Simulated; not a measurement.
# La on Co(0001): the work function

The potential energy of an electron, averaged over planes parallel to the surface, for a clean slab of Co(0001) and one with La on its upper face (PBE). Zero is each slab's Fermi level.

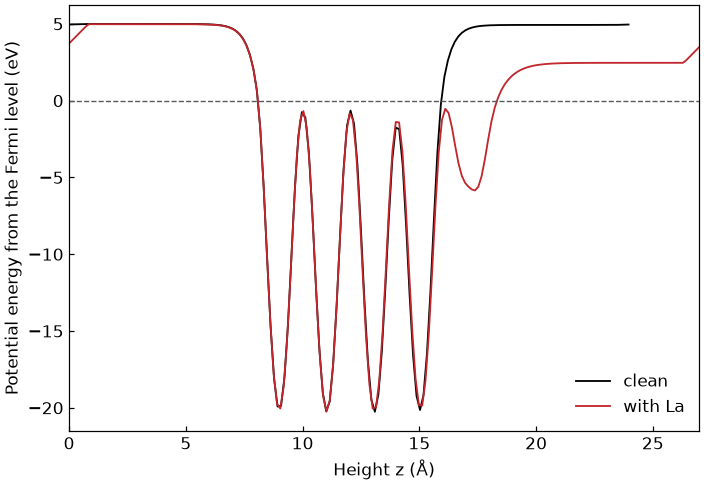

There is one La atom to 21.8 Å² of surface. La lowers the work function of the covered face from 4.93 to 2.46 eV; the bare lower face of the same slab stays at 4.97 eV. A drop means that the layer carries a dipole with its positive end outwards, of 0.30 e Å for each adsorbate. The slopes at the cell's edges are the counter-step of the dipole correction.

Unless a measurement is named, the values are calculated.

What the underlying runs cost (PBE, spin-polarised, cutoff 420 eV), all on 4 threads of Arm Neoverse V1, shared host:

| run | formula | atoms | k-mesh | wall time |
| --- | --- | --- | --- | --- |
| relaxation of atoms | Co | 4 | 12×12×1 | 35 s |
| relaxation of atoms and DOS | LaCo16 | 17 | 6×6×1 | 14 min |
